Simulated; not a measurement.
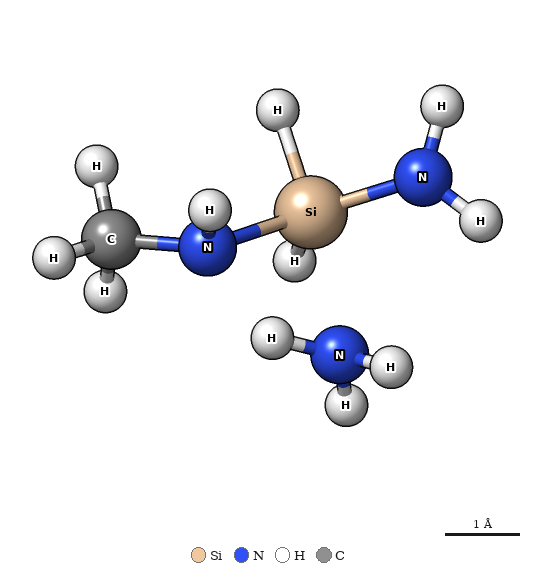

This is the input geometry for a relaxation of CH11N3Si (started from a transition state, displaced along its imaginary mode). A ball-and-stick model, seen face on.

Method: RKS PBE0-D4/def2-TZVP.

Input
```yaml
crystal:
  periodic: [false, false, false]
  atoms:
    - {symbol: Si, position_ang: [-0.466730, 0.569899, -0.450920]}
    - {symbol: N, position_ang: [0.387993, -1.198406, -1.193411]}
    - {symbol: H, position_ang: [-1.765954, -0.183246, -0.542289]}
    - {symbol: H, position_ang: [-0.924923, 1.807403, 0.265295]}
    - {symbol: N, position_ang: [0.284386, 1.422057, -1.753641]}
    - {symbol: H, position_ang: [0.632686, -1.175385, -0.210320]}
    - {symbol: N, position_ang: [0.489901, -0.171468, 0.932691]}
    - {symbol: C, position_ang: [-0.248078, -0.401944, 2.159069]}
    - {symbol: H, position_ang: [-0.284212, -1.880292, -1.525043]}
    - {symbol: H, position_ang: [1.172298, -1.167515, -1.832054]}
    - {symbol: H, position_ang: [0.590366, 1.035702, -2.630716]}
    - {symbol: H, position_ang: [0.163246, 2.421527, -1.795030]}
    - {symbol: H, position_ang: [1.330106, 0.365522, 1.118136]}
    - {symbol: H, position_ang: [-0.737609, 0.503598, 2.533819]}
    - {symbol: H, position_ang: [-1.026356, -1.150763, 1.980021]}
    - {symbol: H, position_ang: [0.402980, -0.796790, 2.944295]}
basis:
  gaussian: {orbitals: def2-TZVP}
hamiltonian: {xc: pbe0, dispersion: d4}
relax: {f_tol: 0.005, max_steps: 200}
```

Command:
```bash
dft run in.yaml --threads 8 --pin off --events-out ev --progress --plain --max-ram 19148MiB
```

### What does the optimiser find from here?

After 21 accepted moves (25 points after the start) the energy has fallen by 95.2 kJ/mol. Largest force component: 3.3 eV/Å at the start, 0.0043 eV/Å at the end. The line search rejected the trial steps at points 10, 14, 16, 19 of the run, counted from 0. The atom that moves furthest after the best rigid fit is H10 (0.99 Å). By element the largest moves are H 0.99 Å, N 0.80 Å, Si 0.80 Å, C 0.05 Å. Near-neighbour distances that change, for instance: Si1–N2 2.100 → 3.608 Å, Si1–H6 2.077 → 3.007 Å, H6–N7 1.528 → 2.382 Å, Si1–N7 1.838 → 1.728 Å. Bond angles that change, for instance: H4–Si1–N7 97.6° → 116.4°, N5–Si1–N7 122.7° → 107.2°, H6–N2–H9 119.5° → 107.7°.

The structure at the end:

```xyz
16

Si   -0.7647    1.2074   -0.0794
N     0.8789   -1.5605   -1.7096
H    -2.0427    0.4326   -0.1194
H    -1.1019    2.5899    0.3793
N     0.1027    1.4014   -1.5304
H     0.7646   -1.2977   -0.7329
N     0.2193    0.2635    0.9818
C    -0.3007   -0.3992    2.1603
H     0.2457   -2.3276   -1.8973
H     1.8208   -1.9123   -1.8262
H     0.3924    0.5747   -2.0422
H    -0.0201    2.2160   -2.1062
H     1.1671    0.5923    1.0993
H    -0.3721    0.2534    3.0401
H    -1.3058   -0.7730    1.9502
H     0.3165   -1.2610    2.4323
```

The end point in the same view:

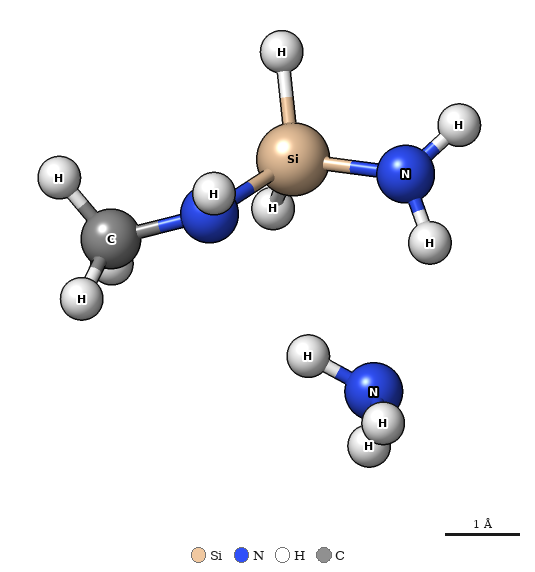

Run time: the PBE0-D4/def2-TZVP run behind this (16 atoms in its input) needed 55 s of wall time on 8 threads of Arm Neoverse V2. The host was shared with other jobs. The program was a development build.
